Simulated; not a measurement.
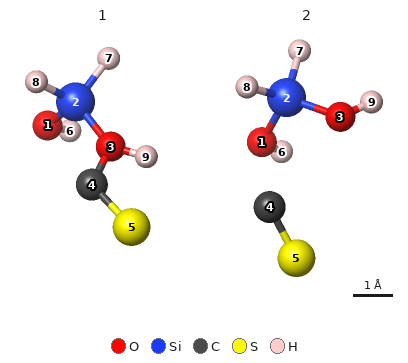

Two geometries of CH4O2SSi, drawn at one scale. One is the start of a relaxation, the other its converged end. The picture is a ball-and-stick view, seen from a free direction.

These are results of RKS PBE0-D4/def2-SVP, not measurements. Settings: no spin polarisation; force threshold 0.02 eV/Å; at most 50 steps.

### Which of the two is the end point?

Structure 2 is the relaxed one. The run was meant to prepare an end point of a later path (hydrogen shift) calculation, from a guessed geometry; whether the relaxed structure still is that end point isn't judged here. After 37 accepted moves (41 points after the start) the energy has fallen by 3.016 eV. The largest force component goes from 11 to 0.017 eV/Å. The line search rejected the trial steps at points 17, 26, 32, 33 of the run, counted from 0. H9 moves most after the best rigid fit: 1.63 Å. Largest moves by element: H 1.63 Å, S 1.44 Å, O 1.03 Å, C 1.01 Å, Si 0.22 Å. Among the contacts that change: C4–H9 1.635 → 4.052 Å, O3–C4 1.236 → 3.161 Å, O3–S5 2.545 → 3.932 Å, Si2–C4 2.573 → 3.376 Å. Bonds break, among them: O3–C4 (1.24 → 3.16 Å). Among the angles between lasting bonds that change: Si2–O3–H9 143.0° → 116.1°, O3–Si2–H7 110.9° → 106.9°, O1–Si2–H7 107.0° → 109.9°. The run took 36 s on 2 threads of AMD EPYC 9R45 96-Core Processor (Zen 5), with other jobs on the host, peak memory 0.23 GiB.
